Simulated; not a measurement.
# Simulated STM of Au(111)-c(4x2)-As, fcc site

Aim: Tersoff-Hamann images and vacuum spectra of Au(111)-c(4x2)-As, fcc site.

Calculated with an electronic-structure code; plane-wave DFT, LDA, built-in PAW, in the first sound run; inputs show where later runs differ.

**1. Set-up**

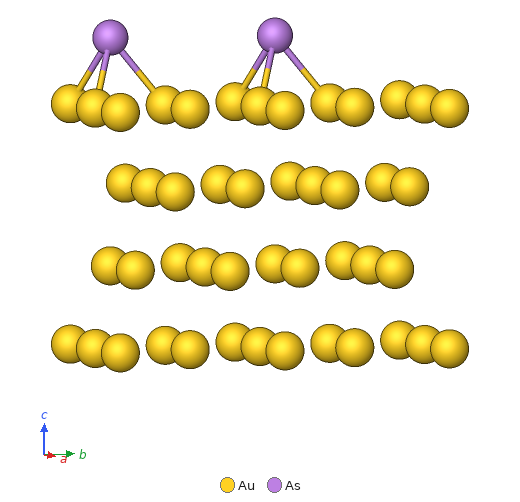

The cell as given, from the side, with the c axis up (gold yellow, arsenic purple). 1×2×1 cells are drawn. Bonds to atoms that aren't drawn are left out. Some periodic images of atoms are drawn too.

The cell holds 17 atoms: 16 Au and 1 As. Its edges and angles: a = 5.770 Å, b = 4.997 Å, c = 26.064 Å, α = 90.0°, β = 90.0°, γ = 90.0°. Vacuum lies along c.

**2. Relaxing the slab**

The structure is relaxed first, because levels and dipoles at a surface follow the positions of the outer atoms.

File input.yaml:

```yaml
crystal:
  lattice:
    - [5.7699913345, 0.0, 0.0]
    - [0.0, 4.9969590753, 0.0]
    - [0.0, 0.0, 26.063815116]
  atoms:
    - { symbol: Au, position: [0.0, 0.0, 0.3261226326] }
    - { symbol: Au, position: [0.25, 0.5, 0.3261226326] }
    - { symbol: Au, position: [0.5, 0.0, 0.3261226326] }
    - { symbol: Au, position: [0.75, 0.5, 0.3261226326] }
    - { symbol: Au, position: [0.0, 0.66666667, 0.4165003876] }
    - { symbol: Au, position: [0.25, 0.16666667, 0.4165003876] }
    - { symbol: Au, position: [0.5, 0.66666667, 0.4165003876] }
    - { symbol: Au, position: [0.75, 0.16666667, 0.4165003876] }
    - { symbol: Au, position: [0.0, 0.33333333, 0.5068781427] }
    - { symbol: Au, position: [0.25, 0.83333333, 0.5068781427] }
    - { symbol: Au, position: [0.5, 0.33333333, 0.5068781427] }
    - { symbol: Au, position: [0.75, 0.83333333, 0.5068781427] }
    - { symbol: Au, position: [0.0, 0.0, 0.5972558977] }
    - { symbol: Au, position: [0.25, 0.5, 0.5972558977] }
    - { symbol: Au, position: [0.5, 0.0, 0.5972558977] }
    - { symbol: Au, position: [0.75, 0.5, 0.5972558977] }
    - { symbol: As, position: [0.25, 0.1666666667, 0.6738773674] }
kpoints:
  mp_grid: { grid: [5, 6, 1] }
hamiltonian:
  xc: lda
scf:
  occupations: { method: fermi_dirac, width: 0.1 }
  convergence: { dr2_threshold: 1.0e-08 }
efield:
  axis: 3
  dipole_correction: true
  ramp_position: 0.97
  ramp_width: 0.06
relax:
  f_tol: 0.015
  max_steps: 90
  constraints: [{ sites: [0, 1, 2, 3, 4, 5, 6, 7] }]
output:
  write_potential: true
  write_density: true
  volumetric_format: npy
```

Command:

```sh
$ dft run input.yaml --threads 4 --pin off --max-ram 12288MiB --backend cpu --events-out ev --progress --plain --runs-dir out
```

Numbers of over 12 decimals in the logs are rounded to 6 here.

The log of the run:

```text
Engine: dft, aarch64-unknown-linux-gnu
Pseudopotentials: kind: paw
Pseudopotential: Au, paw, valence charge 19, recommended cutoff 420 eV (normal), Au.paw
Pseudopotential: As, paw, valence charge 15, recommended cutoff 420 eV (normal), As.paw
Functional definition: SPW92
  exchange = slater_x
  correlation = pw_c
Crystal: 17 atoms, lattice volume = 751.483 Å³
Basis set: ecut = 420 eV, 14697 PW (Γ)
Bands: 192, of which v1, the nominal top of the filled ones, is band 160 counted from 1 (159 counted from 0)
Symmetry: 2 space group operations
Space group: Pm (ITA 6), of the structure as read, at distance tolerance 9.1e-5 Å
k-points: 12 of 30 (time reversal used)
Non-local potential: Au, projectors of the file, l = 0: 3, l = 1: 2, l = 2: 2, l = 3: 1
Non-local potential: As, projectors of the file, l = 0: 2, l = 1: 2, l = 2: 3, l = 3: 1
PAW form: soft (Blöchl's): semilocal exchange-correlation on the pseudo side does not see the compensation charge
PAW frozen core: Au, regenerated for the run's functional, and the local potential with it (the file was generated under x = pbe(κ = 0.804, μ = 0.219515), c = pbe(β = 0.066725))
PAW frozen core: As, regenerated for the run's functional, and the local potential with it (the file was generated under x = pbe(κ = 0.804, μ = 0.219515), c = pbe(β = 0.066725))
PAW one-centre angular grid: Au, 590 points (default); XC on 64 Gauss nodes
PAW one-centre angular grid: As, 590 points (default); XC on 64 Gauss nodes
Initial density: superposition of atomic densities (neutral atoms: chi_scale 0, normalization atom), corrected by the library's trained network
Initial wavefunctions: pseudopotential atomic-orbital guess
Functional: x = slater, c = lda
SCF iter   1: F=—  HF=-210608.691474 eV  |F-HF|=—  |Δ(HF+E_count)|=         —  Δρ=5.98e-3  dr2=9.90e-1  ethr=1.77e-3  p=0.043 e·Å  D=1.04e-2 V/Å  ΔV_dip=-0.27 eV  dr2_dipole=2.82e-2  V_vac-E_F(+/−)=4.79/5.07 eV  ⟨swp⟩=7.5  Hψ=9686  notcnv=0  defer=175
efield: sawtooth ramp at fractional position 0.9700 (set: `efield.ramp_position`, or a place that a band, a saddle search or an elastic batch's reference lends), width 0.0600; the density the first Hamiltonian is built on has a dipole p = 0.043 e·Å; the dipole correction subtracts the counter field D = 1.04e-2 V/Å, which shifts the + side's vacuum level by -0.27 eV against the − side's; the planar-averaged density in the ramp window peaks in size at 2.4e-5 e/Å³
preconditioner: auto → LDOS  [metal: Δε(μ)=0.042 eV  Ē_g=8.939 eV  σ=0.100 eV  W_gap=0.11  n_scr=152 (ndim 8)  ℏωp=18.2 eV  f_vac=0.568  D(μ)=5.76/eV (n_scr^D=14)  β→1.0]
SCF iter   2: F=—  HF=-210608.670782 eV  |F-HF|=—  |Δ(HF+E_count)|=   2.07e-2  Δρ=4.93e-3  dr2=2.99e-1  ethr=3.10e-4  p=0.108 e·Å  D=2.61e-2 V/Å  ΔV_dip=-0.68 eV  dr2_dipole=2.80e-3  V_vac-E_F(+/−)=5.01/5.69 eV  ⟨swp⟩=2.0  Hψ=3868  notcnv=0  defer=222
SCF iter   3: F=—  HF=-210608.608766 eV  |F-HF|=—  |Δ(HF+E_count)|=   6.20e-2  Δρ=1.13e-3  dr2=1.64e-2  ethr=9.37e-5  p=0.082 e·Å  D=1.98e-2 V/Å  ΔV_dip=-0.52 eV  dr2_dipole=7.07e-4  V_vac-E_F(+/−)=4.98/5.49 eV  ⟨swp⟩=2.0  Hψ=3311  notcnv=0  defer=222
SCF iter   4: F=—  HF=-210608.605039 eV  |F-HF|=—  |Δ(HF+E_count)|=   3.73e-3  Δρ=1.84e-4  dr2=5.68e-4  ethr=5.15e-6  p=0.088 e·Å  D=2.13e-2 V/Å  ΔV_dip=-0.55 eV  dr2_dipole=6.20e-7  V_vac-E_F(+/−)=4.99/5.55 eV  ⟨swp⟩=3.0  Hψ=3781  notcnv=0  defer=222
SCF iter   5: F=—  HF=-210608.605024 eV  |F-HF|=—  |Δ(HF+E_count)|=   1.58e-5  Δρ=5.94e-5  dr2=2.77e-5  ethr=1.78e-7  p=0.088 e·Å  D=2.13e-2 V/Å  ΔV_dip=-0.55 eV  dr2_dipole=6.08e-7  V_vac-E_F(+/−)=5.00/5.55 eV  ⟨swp⟩=2.0  Hψ=3336  notcnv=0  defer=222
SCF iter   6: F=—  HF=-210608.605025 eV  |F-HF|=—  |Δ(HF+E_count)|=   1.84e-6  Δρ=1.95e-5  dr2=3.46e-6  ethr=8.68e-9  p=0.088 e·Å  D=2.13e-2 V/Å  ΔV_dip=-0.55 eV  dr2_dipole=5.55e-8  V_vac-E_F(+/−)=5.00/5.56 eV  ⟨swp⟩=3.5  Hψ=4554  notcnv=0  defer=222
SCF iter   7: F=—  HF=-210608.604918 eV  |F-HF|=—  |Δ(HF+E_count)|=   1.07e-4  Δρ=5.75e-6  dr2=3.81e-7  ethr=1.09e-9  p=0.088 e·Å  D=2.13e-2 V/Å  ΔV_dip=-0.55 eV  dr2_dipole=5.47e-9  V_vac-E_F(+/−)=5.00/5.56 eV  ⟨swp⟩=2.0  Hψ=3368  notcnv=0  defer=219
SCF iter   8: F=—  HF=-210608.604918 eV  |F-HF|=—  |Δ(HF+E_count)|=   1.58e-7  Δρ=1.91e-6  dr2=6.08e-8  ethr=1.19e-10  p=0.088 e·Å  D=2.13e-2 V/Å  ΔV_dip=-0.55 eV  dr2_dipole=1.37e-9  V_vac-E_F(+/−)=5.00/5.56 eV  ⟨swp⟩=2.8  Hψ=4458  notcnv=0  defer=219
SCF iter   9: F=-210608.604918 eV  HF=-210608.604918 eV  |F-HF|=1.02e-8  |Δ(HF+E_count)|=   8.44e-9  Δρ=7.25e-7  dr2=4.81e-9  ethr=3.13e-12  p=0.088 e·Å  D=2.13e-2 V/Å  ΔV_dip=-0.55 eV  dr2_dipole=1.22e-10  V_vac-E_F(+/−)=5.00/5.56 eV  ⟨swp⟩=10.4  Hψ=16158  notcnv=0
SCF 1 converged in 9 iterations: F = -210608.604918 eV  dr2 = 4.81e-9
  greatest PAW one-centre occupation: 1.003 electrons in one spin orbital (limit 2), on the Au atom at site 13 (counted from 0), in its partial waves of l = 0
relax step   1: F+E_penalty+E_count = -210608.60491809 eV  Δ(F+E_penalty+E_count) = +0.000e0 eV  max|allowed force component| = 2.125e0 eV/Å  Δτ_max = 0.0000 Å  (9 SCF iters, accepted)
Initial density: handed on by an earlier stage of this run
Initial wavefunctions: those handed on with the density
iter 1 solved again at ethr=2.65e-5 eV; its pass at ethr=3.10e-3 eV (dr2=8.47e-2 eV) is discarded
SCF iter   1: F=—  HF=-210608.984973 eV  |F-HF|=—  |Δ(HF+E_count)|=         —  Δρ=3.55e-3  dr2=7.07e-2  ethr=2.65e-5  p=0.088 e·Å  D=2.13e-2 V/Å  ΔV_dip=-0.55 eV  dr2_dipole=1.55e-5  V_vac-E_F(+/−)=5.00/5.55 eV  ⟨swp⟩=2.1  Hψ=8631  notcnv=0  defer=224
efield: sawtooth ramp at fractional position 0.9700 (set: `efield.ramp_position`, or a place that a band, a saddle search or an elastic batch's reference lends), width 0.0600; the density the first Hamiltonian is built on has a dipole p = 0.088 e·Å; the dipole correction subtracts the counter field D = 2.13e-2 V/Å, which shifts the + side's vacuum level by -0.55 eV against the − side's; the planar-averaged density in the ramp window peaks in size at 2.1e-5 e/Å³
preconditioner: auto → LDOS  [metal: Δε(μ)=0.020 eV  Ē_g=9.145 eV  σ=0.100 eV  W_gap=0.05  n_scr=152 (ndim 8)  ℏωp=18.2 eV  f_vac=0.571  D(μ)=5.26/eV (n_scr^D=14)  β→1.0]
SCF iter   2: F=—  HF=-210608.985776 eV  |F-HF|=—  |Δ(HF+E_count)|=   8.03e-4  Δρ=1.79e-3  dr2=6.08e-2  ethr=2.22e-5  p=0.081 e·Å  D=1.96e-2 V/Å  ΔV_dip=-0.51 eV  dr2_dipole=1.19e-3  V_vac-E_F(+/−)=5.05/5.57 eV  ⟨swp⟩=2.2  Hψ=3937  notcnv=0  defer=224
[...]
SCF 3 converged in 9 iterations: F = -210609.066186 eV  dr2 = 3.45e-9
relax step   3: F+E_penalty+E_count = -210609.06618646 eV  Δ(F+E_penalty+E_count) = -9.762e-2 eV  max|allowed force component| = 9.799e-2 eV/Å  Δτ_max = 0.1940 Å  (9 SCF iters, accepted)
[...]
relax step   4: F+E_penalty+E_count = -210609.06996092 eV  Δ(F+E_penalty+E_count) = -3.774e-3 eV  max|allowed force component| = 2.302e-2 eV/Å  Δτ_max = 0.0251 Å  (7 SCF iters, accepted)
SCF iter   1: F=—  HF=-210609.070339 eV  |F-HF|=—  |Δ(HF+E_count)|=         —  Δρ=1.31e-4  dr2=1.03e-4  ethr=3.84e-7  p=0.072 e·Å  D=1.74e-2 V/Å  ΔV_dip=-0.45 eV  dr2_dipole=6.18e-6  V_vac-E_F(+/−)=5.12/5.58 eV  ⟨swp⟩=3.0  Hψ=5363  notcnv=0  defer=225
efield: sawtooth ramp at fractional position 0.9700 (set: `efield.ramp_position`, or a place that a band, a saddle search or an elastic batch's reference lends), width 0.0600; the density the first Hamiltonian is built on has a dipole p = 0.072 e·Å; the dipole correction subtracts the counter field D = 1.74e-2 V/Å, which shifts the + side's vacuum level by -0.45 eV against the − side's; the planar-averaged density in the ramp window peaks in size at 7.6e-6 e/Å³
preconditioner: auto → LDOS  [metal: Δε(μ)=0.063 eV  Ē_g=9.252 eV  σ=0.100 eV  W_gap=0.16  n_scr=152 (ndim 8)  ℏωp=18.2 eV  f_vac=0.576  D(μ)=5.00/eV (n_scr^D=10)  β→1.0]
SCF iter   2: F=—  HF=-210609.070325 eV  |F-HF|=—  |Δ(HF+E_count)|=   1.34e-5  Δρ=7.19e-5  dr2=1.05e-4  ethr=3.22e-8  p=0.072 e·Å  D=1.74e-2 V/Å  ΔV_dip=-0.45 eV  dr2_dipole=1.20e-5  V_vac-E_F(+/−)=5.12/5.58 eV  ⟨swp⟩=3.0  Hψ=4873  notcnv=0  defer=225
SCF iter   3: F=—  HF=-210609.070310 eV  |F-HF|=—  |Δ(HF+E_count)|=   1.52e-5  Δρ=2.00e-5  dr2=5.88e-6  ethr=3.22e-8  p=0.072 e·Å  D=1.74e-2 V/Å  ΔV_dip=-0.45 eV  dr2_dipole=4.47e-8  V_vac-E_F(+/−)=5.12/5.58 eV  ⟨swp⟩=2.0  Hψ=3408  notcnv=0  defer=225
SCF iter   4: F=—  HF=-210609.070148 eV  |F-HF|=—  |Δ(HF+E_count)|=   1.63e-4  Δρ=6.06e-6  dr2=6.49e-7  ethr=1.84e-9  p=0.072 e·Å  D=1.74e-2 V/Å  ΔV_dip=-0.45 eV  dr2_dipole=1.19e-8  V_vac-E_F(+/−)=5.12/5.58 eV  ⟨swp⟩=3.0  Hψ=4328  notcnv=0  defer=225
SCF iter   5: F=—  HF=-210609.070147 eV  |F-HF|=—  |Δ(HF+E_count)|=   1.53e-7  Δρ=1.32e-6  dr2=1.75e-8  ethr=2.04e-10  p=0.072 e·Å  D=1.74e-2 V/Å  ΔV_dip=-0.45 eV  dr2_dipole=3.82e-10  V_vac-E_F(+/−)=5.12/5.58 eV  ⟨swp⟩=2.6  Hψ=3435  notcnv=0  defer=225
SCF iter   6: F=-210609.070147 eV  HF=-210609.070147 eV  |F-HF|=3.20e-10  |Δ(HF+E_count)|=   4.77e-9  Δρ=3.69e-7  dr2=1.76e-9  ethr=3.13e-12  p=0.072 e·Å  D=1.74e-2 V/Å  ΔV_dip=-0.45 eV  dr2_dipole=7.71e-13  V_vac-E_F(+/−)=5.12/5.58 eV  ⟨swp⟩=10.2  Hψ=16066  notcnv=0
SCF 5 converged in 6 iterations: F = -210609.070147 eV  dr2 = 1.76e-9
relax step   5: F+E_penalty+E_count = -210609.07014737 eV  Δ(F+E_penalty+E_count) = -1.864e-4 eV  max|allowed force component| = 4.507e-3 eV/Å  Δτ_max = 0.0042 Å  (6 SCF iters, accepted)
NSCF: frozen V_eff on 12 k-points
the band table was solved once a step of the walk had ended and its energy, with any forces and stress, was formed, with the checks that follow a solve (10771 applications of the Hamiltonian). They found nothing against the state; the energy, forces and stress were not computed again (output.eigenvalues in the input reference)
WARN: The output density's exchange-correlation potential varies sharply where the density is thin. Do not read a vacuum level from v_tot or v_xc, or from such a field of the output density. On a cell that repeats whose density bears no net charge and no dipole along the vacuum's axis use v_es (v_loc + v_h of the components); under efield.dipole_correction with no amplitude use v_es + v_field, which holds any externa [...]
SCF converged after 6 iterations
Free energy (F): -210609.070147 eV
Harris-Foulkes:  -210609.070147 eV  (|F-HF|=3.20e-10)
Internal energy: -210608.900287 eV  (E = F + TS)
E sigma→0 (E₀):  -210608.985217 eV
Entropy (-TS):   -0.169861 eV (-9.992 meV/atom)
Fermi energy:    4.353130 eV
Dipole field:    D = 0.017367 V/Å  (p = 0.072126 e·Å, saw-weighted, corrected)
Work function:   Φ+ = 5.1237 eV   Φ− = 5.5763 eV
Levels:          The Fermi level and band energies are counted from a zero that moves with the ramp; work functions are not
--- Per-component energies (eV) ---
  E_band       = -8552.236426
  E_kinetic    = 9781.342314
  E_local      = -578585.838397  (includes V_loc(G=0)·N_el)
  E_nonlocal   = 635.316773
  E_hartree    = 284866.611583
  E_xc         = -3701.415923
  E_vxc        = -4473.285511  (∫ρ·V_xc dr)
  E_paw        = -152528.617073  (= ΣΔE_a)
  E_vpaw       = -5647.359485  (= ΣTr[D̂ρ^β])
  E_aug_tail   = 0.021382  (compensation charges beyond the density's cutoff)
  E_efield     = 0.000626  (sawtooth field / dipole correction)
  E_vefield    = 4.350561  (∫n·V_field dr)
  E_ewald      = 228913.239716
  E_core_change = 10.438713  (= ΣΔE_core)
  E_smearing   = -0.169861  (= −TS)
  E_closure    = 0.000000  (closes the sum)
  Σ components = -210609.070147   (vs F -210609.070147, Δ=0.00e0)
--- Forces (eV/Å), atoms counted from 1 ---
  atom   1  Au    -0.02777280    -0.02196244     0.11304930
  atom   2  Au     0.00000000     0.02810716     0.11014109
  atom   3  Au     0.02777280    -0.02196244     0.11304930
  atom   4  Au     0.00000000     0.02171489     0.11157242
  atom   5  Au    -0.05865347     0.00660568    -0.10930358
  atom   6  Au     0.00000000    -0.02933358    -0.17428629
  atom   7  Au     0.05865347     0.00660568    -0.10930358
  atom   8  Au     0.00000000     0.00986787    -0.05223491
  atom   9  Au    -0.00013783     0.00026761    -0.00094042
  atom  10  Au     0.00000000     0.00224628    -0.00057982
  atom  11  Au     0.00013783     0.00026761    -0.00094042
  atom  12  Au    -0.00000000    -0.00144647     0.00018915
  atom  13  Au    -0.00132270     0.00034502    -0.00352774
  atom  14  Au     0.00000000    -0.00293113     0.00041028
  atom  15  Au     0.00132270     0.00034502    -0.00352774
  atom  16  Au    -0.00000000    -0.00263054     0.00102371
  atom  17  As    -0.00000000     0.00388537     0.00450715
  max |Σ_I F_I| component: 7.02e-4 eV/Å
--- Band table (eV; the first three rows and the last of 12) ---
  k-point 0: bands = [... 156 lower, 4.0256, 4.3313, 4.3945, 4.5667, 4.7449, 5.0668, 5.2762, 5.3618, ... 28 higher]
  k-point 1: bands = [... 156 lower, 3.7626, 3.9578, 4.1725, 4.3191, 4.5485, 4.9347, 5.2022, 5.6452, ... 28 higher]
  k-point 2: bands = [... 156 lower, 3.8067, 3.8547, 4.1071, 4.4173, 4.5506, 5.0368, 5.0496, 5.4592, ... 28 higher]
  k-point 11: bands = [... 156 lower, 2.8349, 2.9131, 3.1798, 3.3587, 3.8336, 3.9694, 4.9071, 5.0590, ... 28 higher]
--- Relaxed structure (5 steps of the walk, 5 accepted, 0 SCFs on fresh bases) ---
  F+E_penalty+E_count = -210609.07014737 eV   max|allowed force component| = 4.507e-3 eV/Å
  atoms:
    - { symbol: Au, position: [0.0, 0.0, 0.3261226326] }
    - { symbol: Au, position: [0.25, 0.500000, 0.3261226326] }
    - { symbol: Au, position: [0.5, 0.0, 0.3261226326] }
    - { symbol: Au, position: [0.75, 0.500000, 0.3261226326] }
    - { symbol: Au, position: [0.0, 0.666667, 0.4165003876] }
    - { symbol: Au, position: [0.25, 0.16666667, 0.4165003876] }
    - { symbol: Au, position: [0.5, 0.666667, 0.4165003876] }
    - { symbol: Au, position: [0.75, 0.16666667, 0.4165003876] }
    - { symbol: Au, position: [0.00331867, 0.333388, 0.504890] }
    - { symbol: Au, position: [0.25, 0.836306, 0.504995] }
    - { symbol: Au, position: [0.496681, 0.333388, 0.504890] }
    - { symbol: Au, position: [0.75, 0.831775, 0.504747] }
    - { symbol: Au, position: [-0.016056, -0.0093586, 0.594958] }
    - { symbol: Au, position: [0.25, 0.531769, 0.596207] }
    - { symbol: Au, position: [0.516056, -0.0093586, 0.594958] }
    - { symbol: Au, position: [0.75, 0.486167, 0.592726] }
    - { symbol: As, position: [0.25, 0.169651, 0.658885] }
```

The job ended after 3.8 min (4 threads of Arm Neoverse V2, shared host; peak memory 3.2 GiB).

Step by step:

| step | energy less that of the first step (eV) | largest force component (eV/Å) |
| --- | --- | --- |
| 1 | 0.0000 | 2.1247 |
| 2 | -0.3637 | 0.7162 |
| 3 | -0.4613 | 0.0980 |
| 4 | -0.4650 | 0.0230 |
| 5 | -0.4652 | 0.0045 |

The run keeps the 2 symmetry operations that it works with, so distortions that break them were not tested.

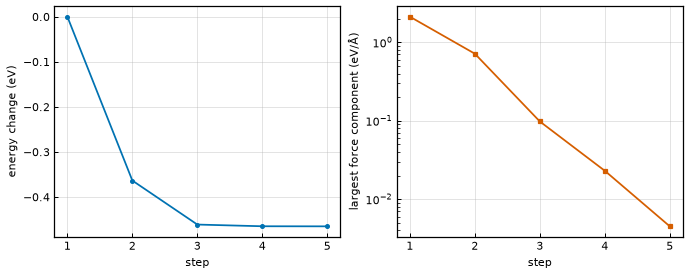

Energy and largest force along the relaxation.

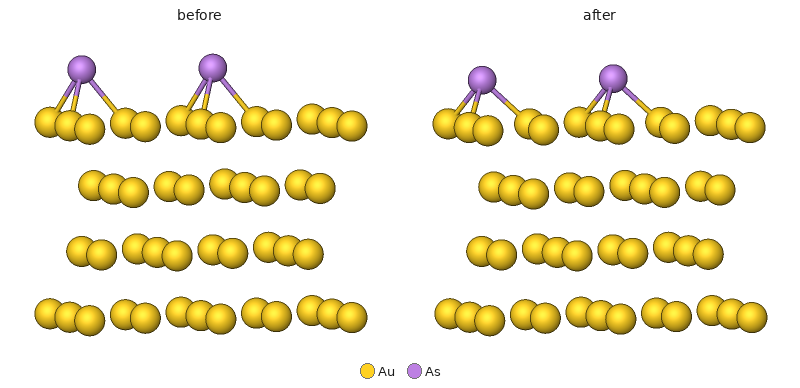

Before and after, at one scale. Bonds to atoms that aren't drawn are left out.

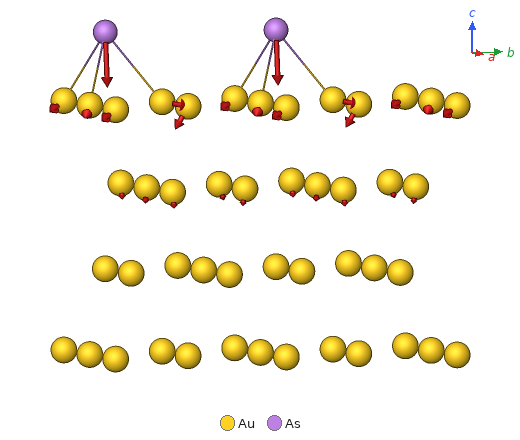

Displacements in the relaxation, exaggerated; the longest in the cell stands for 0.39 Å. Bonds to atoms that aren't drawn are left out. 1×2×1 cells are drawn. Some periodic images of atoms are drawn too.

The atoms that moved most (Å):

| atom | dx | dy | dz | length |
| --- | --- | --- | --- | --- |
| As17 | 0.000 | 0.015 | -0.391 | 0.391 |
| Au14 | 0.000 | 0.159 | -0.027 | 0.161 |
| Au16 | 0.000 | -0.069 | -0.118 | 0.137 |
| Au13 | -0.093 | -0.047 | -0.060 | 0.120 |
| Au15 | 0.093 | -0.047 | -0.060 | 0.120 |
| Au12 | 0.000 | -0.008 | -0.056 | 0.056 |
| Au11 | -0.019 | 0.000 | -0.052 | 0.055 |
| Au9 | 0.019 | 0.000 | -0.052 | 0.055 |

This step gave:

```
energy at zero smearing        : -210608.9852 eV
work function, upper face      : 5.124 eV
work function, lower face      : 5.576 eV
dipole along the normal        : 0.07213 e·Å
step between the vacuum levels : -0.4527 eV
```

The relaxation took 5 steps and lowered the energy by 0.47 eV; the largest force on the free atoms ends at 0.0045 eV/Å.

The work function of the upper face is 5.12 eV.

(Continued in part 2 of 3.)

[Logs are printed without paths, hosts, clocks, repeated set-up lines and the standing remarks that a program may print on its own settings, such as how far it seeks lower states.]

[Hosts, paths, dates, database ids (printed as entryN), source tags and the programs' standing remarks are cut or masked in the printed files.]
